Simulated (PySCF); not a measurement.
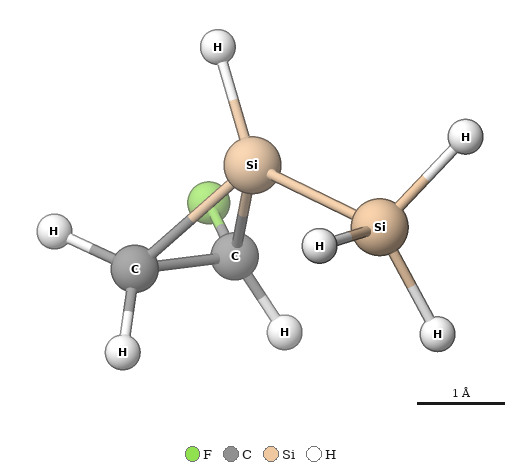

**Figure 1.** The starting structure (ball-and-stick view, seen at a tilt). Bond lengths as drawn: C–C 1.51 Å, C–F 1.34 Å, C–H 1.08 Å, C–Si 1.94 to 1.95 Å, H–Si 1.46 to 1.48 Å and Si–Si 2.28 Å.

# Geometry relaxation of C$_{2}$H$_{7}$FSi$_{2}$

The run: geometry relaxation of C$_{2}$H$_{7}$FSi$_{2}$. Method and program: PBE0-D3(BJ)/def2-SVP geometry optimisation, gas phase (PySCF 2.14.0).

It belongs to a series of runs on one base structure; here: constitutional isomer.

Output
```
step   0  E = -758.44015047  max force = 0.037805
step   1  E = -758.44560126  max force = 0.006412
step   2  E = -758.44613543  max force = 0.003017
step   3  E = -758.44630445  max force = 0.002635
step   4  E = -758.44644385  max force = 0.002788
step   5  E = -758.44653660  max force = 0.002248
step   6  E = -758.44662444  max force = 0.001114
step   7  E = -758.44670826  max force = 0.001553
step   8  E = -758.44681574  max force = 0.002667
step   9  E = -758.44692345  max force = 0.003323
step  10  E = -758.44704176  max force = 0.002400
step  11  E = -758.44709169  max force = 0.000920
step  12  E = -758.44710841  max force = 0.000343
step  13  E = -758.44711752  max force = 0.000513
step  14  E = -758.44712287  max force = 0.000535
step  15  E = -758.44712629  max force = 0.000323
optimisation converged
```

Trajectory as extended XYZ (Å, eV, eV/Å), 16 frames, from step=0 to step=15
```
12
Properties=species:S:1:pos:R:3:forces:R:3 step=0 energy=-20638.20771
F    -2.1765    1.7261    0.0053   -0.3077   0.9576   0.0030
C    -1.4768    0.5812   -0.0545    0.8253  -0.0950   0.6831
C    -0.9782    0.0826    1.2778    0.5908   0.1045  -1.0841
Si    0.4617    0.6414    0.1088   -1.9440  -0.2888   0.5021
Si    1.6991   -0.9203   -1.0069    0.4284   0.1141   0.4289
H    -2.0117   -0.1120   -0.6853    0.0050  -0.7085  -0.4812
H    -1.1288   -0.9632    1.4920   -0.0325  -0.6600   0.0989
H    -1.2148    0.7124    2.1223    0.0019   0.4610   0.4122
H     0.8414    2.0053    0.4618    0.4223   0.4157  -0.0055
H     2.5241   -1.6915   -0.0567    0.2074  -0.2191   0.2532
H     0.8854   -1.8618   -1.7613   -0.5731  -0.3809  -0.3441
H     2.6148   -0.2285   -1.9123    0.3761   0.2994  -0.4665
12
Properties=species:S:1:pos:R:3:forces:R:3 step=1 energy=-20638.35603
F    -2.3038    1.6500    0.4133    0.1158  -0.2528   0.0659
C    -1.5691    0.5140    0.2212    0.1173   0.1095  -0.2952
C    -0.7465    0.0239    1.3836   -0.1327   0.0901   0.3297
Si    0.3123    0.6788   -0.0427   -0.1728  -0.0083   0.2858
Si    1.6058   -0.8214   -1.2430   -0.0859  -0.0970  -0.1236
H    -2.1372   -0.2422   -0.3401    0.0143   0.0520   0.0260
H    -0.8083   -1.0486    1.6221    0.0249   0.1322  -0.0647
H    -0.8109    0.6557    2.2869    0.0799  -0.1013  -0.2305
H     0.8514    2.0356    0.2203   -0.0025   0.0629   0.0112
H     2.5030   -1.5978   -0.3366   -0.0013  -0.0114   0.0417
H     0.6896   -1.7711   -1.9514    0.0596   0.0020   0.0065
H     2.4558   -0.1033   -2.2378   -0.0166   0.0219  -0.0529
12
Properties=species:S:1:pos:R:3:forces:R:3 step=2 energy=-20638.37057
F    -2.3173    1.6090    0.4041    0.0083   0.0139  -0.0032
C    -1.5452    0.5051    0.2062   -0.0041   0.1013  -0.0908
C    -0.7437    0.0331    1.3907   -0.0572  -0.1275   0.0703
Si    0.3279    0.6952   -0.0157    0.0009   0.0172   0.1551
Si    1.5880   -0.8202   -1.2448   -0.0066   0.0000  -0.0552
H    -2.0880   -0.2588   -0.3665    0.0262  -0.0363   0.0058
H    -0.7945   -1.0365    1.6254    0.0378   0.0026   0.0092
H    -0.8205    0.6643    2.2848    0.0134   0.0384  -0.0586
H     0.8570    2.0579    0.2554   -0.0044  -0.0053  -0.0245
H     2.4812   -1.6112   -0.3442   -0.0023   0.0038   0.0051
H     0.6632   -1.7591   -1.9517    0.0057  -0.0030   0.0077
H     2.4341   -0.1052   -2.2480   -0.0177  -0.0051  -0.0210
12
Properties=species:S:1:pos:R:3:forces:R:3 step=3 energy=-20638.37517
F    -2.3104    1.5979    0.3811   -0.0530   0.0434  -0.0005
C    -1.5284    0.4997    0.1974   -0.0137   0.0748  -0.0169
C    -0.7473    0.0336    1.4006   -0.0238  -0.1355  -0.0630
Si    0.3414    0.6998    0.0107    0.0740  -0.0251   0.0681
Si    1.5768   -0.8177   -1.2473    0.0192   0.0396  -0.0050
H    -2.0528   -0.2714   -0.3828    0.0109  -0.0252   0.0042
H    -0.7898   -1.0345    1.6390    0.0164  -0.0182   0.0281
H    -0.8352    0.6727    2.2848   -0.0090   0.0704   0.0198
H     0.8631    2.0655    0.2802    0.0025  -0.0126  -0.0261
H     2.4750   -1.6179   -0.3592    0.0082   0.0046  -0.0137
H     0.6395   -1.7495   -1.9455   -0.0185  -0.0060   0.0099
H     2.4100   -0.1044   -2.2632   -0.0132  -0.0102  -0.0050
12
Properties=species:S:1:pos:R:3:forces:R:3 step=4 energy=-20638.37896
F    -2.3113    1.5877    0.3599   -0.0185   0.0428  -0.0174
C    -1.5105    0.5004    0.1886   -0.0616  -0.0016   0.0672
C    -0.7565    0.0337    1.4120    0.0209  -0.0789  -0.1434
Si    0.3613    0.6950    0.0432    0.0557  -0.0074   0.0088
Si    1.5706   -0.8156   -1.2513    0.0152   0.0365   0.0244
H    -2.0161   -0.2782   -0.3987    0.0120  -0.0125  -0.0102
H    -0.7963   -1.0323    1.6589   -0.0212  -0.0152   0.0380
H    -0.8570    0.6873    2.2841   -0.0064   0.0476   0.0437
H     0.8805    2.0622    0.3061    0.0194  -0.0063  -0.0088
H     2.4848   -1.6258   -0.3888    0.0158   0.0070  -0.0213
H     0.6133   -1.7397   -1.9321   -0.0240  -0.0083   0.0134
H     2.3791   -0.1011   -2.2861   -0.0074  -0.0038   0.0056
12
Properties=species:S:1:pos:R:3:forces:R:3 step=5 energy=-20638.38148
F    -2.3005    1.5922    0.3407   -0.0095   0.0008  -0.0078
C    -1.5008    0.5012    0.1841   -0.0255  -0.0155   0.0643
C    -0.7662    0.0306    1.4189    0.0242   0.0013  -0.1156
Si    0.3752    0.6855    0.0666    0.0256  -0.0053  -0.0283
Si    1.5687   -0.8144   -1.2528    0.0003   0.0102   0.0305
H    -1.9971   -0.2793   -0.4093    0.0009   0.0122  -0.0114
H    -0.8151   -1.0329    1.6758   -0.0313  -0.0006   0.0299
H    -0.8705    0.6968    2.2826   -0.0023   0.0032   0.0273
H     0.8982    2.0521    0.3240    0.0162  -0.0076   0.0128
H     2.5064   -1.6259   -0.4177    0.0178   0.0063  -0.0176
H     0.5951   -1.7380   -1.9122   -0.0117  -0.0080   0.0142
H     2.3486   -0.0944   -2.3048   -0.0046   0.0030   0.0018
12
Properties=species:S:1:pos:R:3:forces:R:3 step=6 energy=-20638.38387
F    -2.2887    1.6037    0.3270    0.0138  -0.0218  -0.0024
C    -1.4926    0.5080    0.1802    0.0015  -0.0250   0.0345
C    -0.7780    0.0274    1.4220    0.0185   0.0573  -0.0429
Si    0.3893    0.6717    0.0876   -0.0191   0.0134  -0.0475
Si    1.5690   -0.8166   -1.2527   -0.0152  -0.0216   0.0152
H    -1.9845   -0.2688   -0.4220   -0.0018   0.0199  -0.0107
H    -0.8470   -1.0328    1.6892   -0.0257   0.0114   0.0121
H    -0.8811    0.7039    2.2798    0.0026  -0.0333   0.0036
H     0.9237    2.0339    0.3443    0.0126  -0.0065   0.0378
H     2.5427   -1.6203   -0.4523    0.0131   0.0086  -0.0043
H     0.5808   -1.7483   -1.8799    0.0056  -0.0083   0.0110
H     2.3085   -0.0882   -2.3274   -0.0058   0.0059  -0.0064
12
Properties=species:S:1:pos:R:3:forces:R:3 step=7 energy=-20638.38615
F    -2.2708    1.6239    0.3167    0.0192  -0.0303   0.0052
C    -1.4849    0.5202    0.1757    0.0304  -0.0139  -0.0123
C    -0.7901    0.0240    1.4208    0.0001   0.0799   0.0432
Si    0.4024    0.6581    0.1052   -0.0407   0.0219  -0.0569
Si    1.5680   -0.8228   -1.2511   -0.0204  -0.0383  -0.0054
H    -1.9757   -0.2472   -0.4393   -0.0052   0.0181  -0.0027
H    -0.8866   -1.0325    1.6951   -0.0063   0.0135  -0.0111
H    -0.8879    0.7053    2.2766    0.0018  -0.0477  -0.0161
H     0.9541    2.0116    0.3720    0.0059  -0.0089   0.0534
H     2.5864   -1.6052   -0.4866    0.0069   0.0111   0.0105
H     0.5708   -1.7738   -1.8343    0.0173  -0.0071   0.0061
H     2.2563   -0.0879   -2.3550   -0.0090   0.0019  -0.0140
12
Properties=species:S:1:pos:R:3:forces:R:3 step=8 energy=-20638.38908
F    -2.2422    1.6600    0.3084    0.0203  -0.0242   0.0110
C    -1.4730    0.5449    0.1679    0.0509   0.0030  -0.0650
C    -0.8064    0.0197    1.4139   -0.0264   0.0744   0.1371
Si    0.4194    0.6419    0.1255   -0.0470   0.0276  -0.0553
Si    1.5642   -0.8354   -1.2483   -0.0177  -0.0405  -0.0297
H    -1.9650   -0.2039   -0.4684   -0.0088   0.0058   0.0092
H    -0.9440   -1.0318    1.6905    0.0222   0.0043  -0.0411
H    -0.8948    0.7002    2.2721   -0.0008  -0.0415  -0.0305
H     1.0008    1.9769    0.4220   -0.0011  -0.0113   0.0582
H     2.6492   -1.5717   -0.5313   -0.0014   0.0139   0.0266
H     0.5640   -1.8259   -1.7562    0.0221  -0.0036  -0.0016
H     2.1698   -0.1011   -2.4003   -0.0121  -0.0079  -0.0188
12
Properties=species:S:1:pos:R:3:forces:R:3 step=9 energy=-20638.39201
F    -2.2173    1.6950    0.3099    0.0129  -0.0078   0.0126
C    -1.4633    0.5713    0.1607    0.0509   0.0167  -0.0856
C    -0.8173    0.0162    1.4030   -0.0448   0.0408   0.1709
Si    0.4306    0.6351    0.1349   -0.0333   0.0187  -0.0371
Si    1.5582   -0.8480   -1.2461   -0.0052  -0.0208  -0.0382
H    -1.9592   -0.1583   -0.4944   -0.0105  -0.0068   0.0162
H    -0.9848   -1.0333    1.6703    0.0389  -0.0082  -0.0575
H    -0.8979    0.6869    2.2693   -0.0019  -0.0172  -0.0297
H     1.0386    1.9488    0.4715   -0.0040  -0.0111   0.0409
H     2.6950   -1.5316   -0.5579   -0.0058   0.0118   0.0300
H     0.5663   -1.8795   -1.6830    0.0147   0.0002  -0.0056
H     2.0930   -0.1289   -2.4423   -0.0120  -0.0163  -0.0169
12
Properties=species:S:1:pos:R:3:forces:R:3 step=10 energy=-20638.39523
F    -2.1982    1.7268    0.3227    0.0030   0.0131   0.0091
C    -1.4566    0.5982    0.1549    0.0251   0.0170  -0.0619
C    -0.8216    0.0128    1.3892   -0.0470  -0.0051   0.1234
Si    0.4357    0.6393    0.1330   -0.0054  -0.0053  -0.0062
Si    1.5499   -0.8586   -1.2454    0.0146   0.0146  -0.0250
H    -1.9595   -0.1131   -0.5146   -0.0088  -0.0135   0.0147
H    -1.0030   -1.0397    1.6336    0.0355  -0.0169  -0.0540
H    -0.8973    0.6647    2.2688   -0.0011   0.0139  -0.0120
H     1.0653    1.9297    0.5166   -0.0012  -0.0052   0.0052
H     2.7214   -1.4871   -0.5624   -0.0054   0.0046   0.0154
H     0.5736   -1.9281   -1.6186   -0.0016   0.0009  -0.0012
H     2.0323   -0.1710   -2.4821   -0.0078  -0.0179  -0.0076
12
Properties=species:S:1:pos:R:3:forces:R:3 step=11 energy=-20638.39659
F    -2.1890    1.7428    0.3343   -0.0011   0.0150   0.0046
C    -1.4539    0.6122    0.1530    0.0028  -0.0016  -0.0253
C    -0.8221    0.0098    1.3822   -0.0258  -0.0061   0.0473
Si    0.4365    0.6449    0.1294    0.0116  -0.0183   0.0103
Si    1.5452   -0.8616   -1.2462    0.0169   0.0242  -0.0033
H    -1.9624   -0.0907   -0.5212   -0.0086  -0.0053   0.0074
H    -1.0018   -1.0473    1.6064    0.0176  -0.0135  -0.0341
H    -0.8966    0.6494    2.2701   -0.0008   0.0150   0.0042
H     1.0749    1.9238    0.5359    0.0009   0.0014  -0.0132
H     2.7281   -1.4622   -0.5573   -0.0021  -0.0007  -0.0007
H     0.5763   -1.9483   -1.5867   -0.0085  -0.0009   0.0035
H     2.0067   -0.1992   -2.5042   -0.0028  -0.0092  -0.0007
12
Properties=species:S:1:pos:R:3:forces:R:3 step=12 energy=-20638.39704
F    -2.1835    1.7506    0.3409   -0.0009   0.0080   0.0032
C    -1.4529    0.6181    0.1530   -0.0025  -0.0149  -0.0096
C    -0.8225    0.0072    1.3798   -0.0048   0.0119   0.0074
Si    0.4371    0.6471    0.1287    0.0119  -0.0176   0.0150
Si    1.5438   -0.8615   -1.2465    0.0079   0.0146   0.0061
H    -1.9652   -0.0810   -0.5223   -0.0084   0.0036   0.0023
H    -0.9990   -1.0528    1.5914    0.0055  -0.0068  -0.0164
H    -0.8966    0.6410    2.2719   -0.0024   0.0016   0.0082
H     1.0783    1.9227    0.5405   -0.0005   0.0043  -0.0144
H     2.7316   -1.4514   -0.5569    0.0005  -0.0021  -0.0063
H     0.5759   -1.9544   -1.5703   -0.0059  -0.0010   0.0038
H     1.9950   -0.2119   -2.5145   -0.0004  -0.0014   0.0006
12
Properties=species:S:1:pos:R:3:forces:R:3 step=13 energy=-20638.39729
F    -2.1792    1.7552    0.3466    0.0012   0.0005   0.0031
C    -1.4525    0.6207    0.1540   -0.0020  -0.0191  -0.0042
C    -0.8223    0.0048    1.3789    0.0102   0.0264  -0.0119
Si    0.4377    0.6481    0.1290    0.0065  -0.0116   0.0140
Si    1.5434   -0.8603   -1.2463   -0.0019   0.0009   0.0070
H    -1.9685   -0.0754   -0.5216   -0.0066   0.0084   0.0000
H    -0.9952   -1.0577    1.5806   -0.0012  -0.0010  -0.0017
H    -0.8969    0.6338    2.2745   -0.0050  -0.0110   0.0068
H     1.0789    1.9243    0.5390   -0.0027   0.0049  -0.0091
H     2.7349   -1.4460   -0.5594    0.0021  -0.0016  -0.0061
H     0.5745   -1.9559   -1.5592   -0.0009  -0.0005   0.0021
H     1.9872   -0.2178   -2.5203    0.0002   0.0037   0.0001
12
Properties=species:S:1:pos:R:3:forces:R:3 step=14 energy=-20638.39744
F    -2.1753    1.7577    0.3515    0.0017  -0.0027   0.0031
C    -1.4520    0.6215    0.1554    0.0006  -0.0145  -0.0035
C    -0.8214    0.0028    1.3787    0.0159   0.0275  -0.0154
Si    0.4386    0.6484    0.1302    0.0021  -0.0051   0.0096
Si    1.5431   -0.8591   -1.2460   -0.0068  -0.0083   0.0031
H    -1.9715   -0.0718   -0.5204   -0.0045   0.0073  -0.0006
H    -0.9915   -1.0616    1.5732   -0.0029   0.0022   0.0064
H    -0.8978    0.6271    2.2776   -0.0068  -0.0154   0.0038
H     1.0779    1.9271    0.5354   -0.0040   0.0037  -0.0028
H     2.7387   -1.4429   -0.5648    0.0022   0.0001  -0.0033
H     0.5732   -1.9562   -1.5511    0.0028  -0.0001   0.0001
H     1.9799   -0.2193   -2.5238   -0.0003   0.0052  -0.0005
12
Properties=species:S:1:pos:R:3:forces:R:3 step=15 energy=-20638.39753
F    -2.1715    1.7590    0.3563    0.0010  -0.0023   0.0024
C    -1.4513    0.6213    0.1569    0.0023  -0.0059  -0.0040
C    -0.8199    0.0010    1.3791    0.0130   0.0166  -0.0099
Si    0.4398    0.6485    0.1319   -0.0006   0.0000   0.0038
Si    1.5426   -0.8579   -1.2463   -0.0068  -0.0103  -0.0015
H    -1.9740   -0.0692   -0.5192   -0.0022   0.0030   0.0003
H    -0.9878   -1.0647    1.5683   -0.0015   0.0024   0.0080
H    -0.8995    0.6204    2.2810   -0.0060  -0.0111   0.0009
H     1.0762    1.9301    0.5320   -0.0035   0.0016   0.0019
H     2.7431   -1.4398   -0.5723    0.0014   0.0018   0.0001
H     0.5728   -1.9570   -1.5454    0.0040   0.0003  -0.0013
H     1.9714   -0.2178   -2.5266   -0.0011   0.0040  -0.0008
```

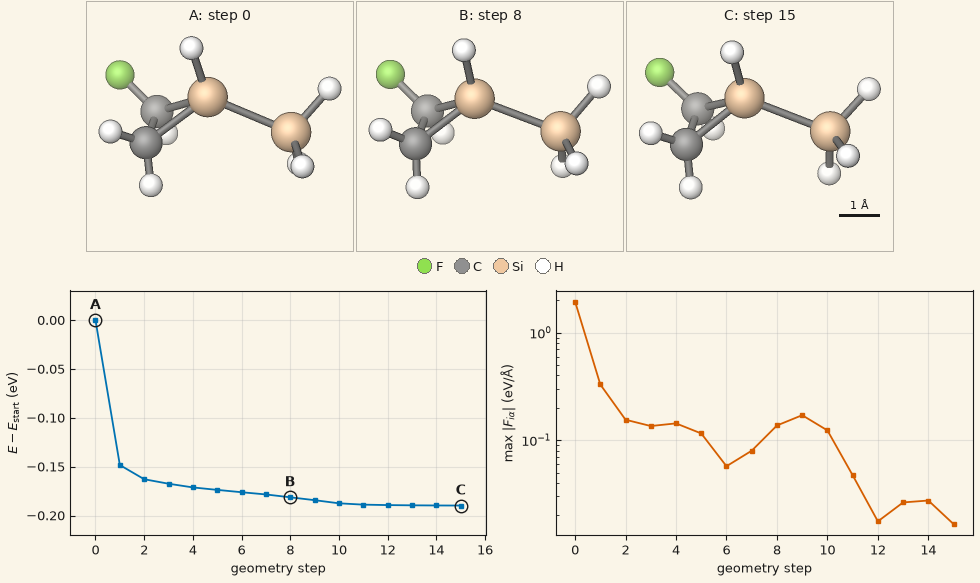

**Figure 2.** Frames of the relaxation (ball-and-stick view, seen at a tilt) above the curves, on which the letters mark them (steps are counted from 0).

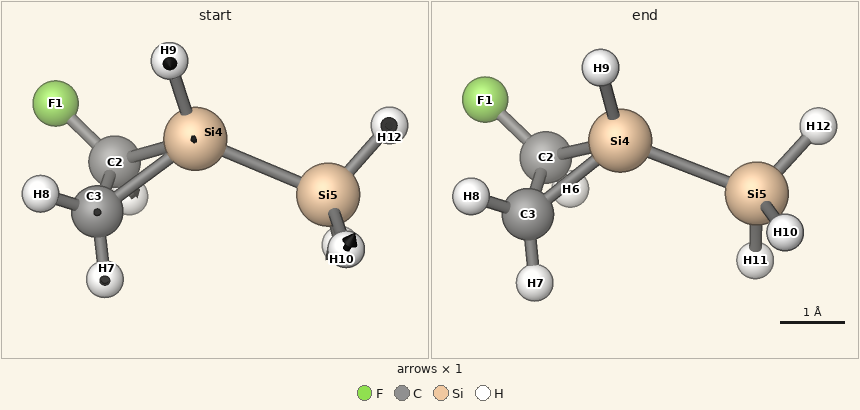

**Figure 3.** Before (left) and after (right) the relaxation, at one scale (ball-and-stick view, seen at a tilt). The black arrows give the displacements, at true length. The largest move after the best rigid fit is that of H11, 0.39 Å. By element the largest moves are H 0.39 Å, Si 0.09 Å, C 0.09 Å, F 0.06 Å. Among the contacts that change: C2–Si4 1.946 → 1.891 Å, C3–Si4 1.937 → 1.887 Å, Si5–H11 1.455 → 1.496 Å, Si4–Si5 2.284 → 2.321 Å. Among the angles that change: C2–Si4–H9 108.0° → 115.9°, Si5–Si4–H9 128.1° → 121.1°, Si4–Si5–H11 113.1° → 106.7°. Over 15 geometry steps the energy falls by 0.190 eV. Largest force component: 1.9 eV/Å at the start, 0.017 eV/Å at the end. (Atoms are counted from 1 in the order of the input.)

This output came from the following input.

The input
```
{"job": {"xc": "PBE0", "basis": "def2-SVP", "d3": "d3bj", "grid": 1, "shake": 0.01, "kind": "geom"}, "charge": 0, "multiplicity": 1}
F     -2.176470     1.726070     0.005270
C     -1.476850     0.581190    -0.054470
C     -0.978210     0.082630     1.277790
Si     0.461690     0.641390     0.108770
Si     1.699150    -0.920250    -1.006910
H     -2.011720    -0.111970    -0.685260
H     -1.128770    -0.963230     1.491960
H     -1.214840     0.712360     2.122350
H      0.841390     2.005340     0.461840
H      2.524110    -1.691480    -0.056720
H      0.885430    -1.861780    -1.761340
H      2.614780    -0.228540    -1.912300
```

The first line tells a small driver script what to run in PySCF; the rest is the geometry in Å.

Run as:
```bash
OMP_NUM_THREADS=1 python <driver script> task.json out
```

Summary

```tsv
quantity	value
outcome	converged
total energy	−758.447126 hartree
dipole moment	1.58 D
point group	C1
hardware	1 CPU thread, shared host
wall time	85 s
peak memory	0.47 GiB
```

Hardware: one thread of Arm Neoverse V1. The machine was shared with other jobs.
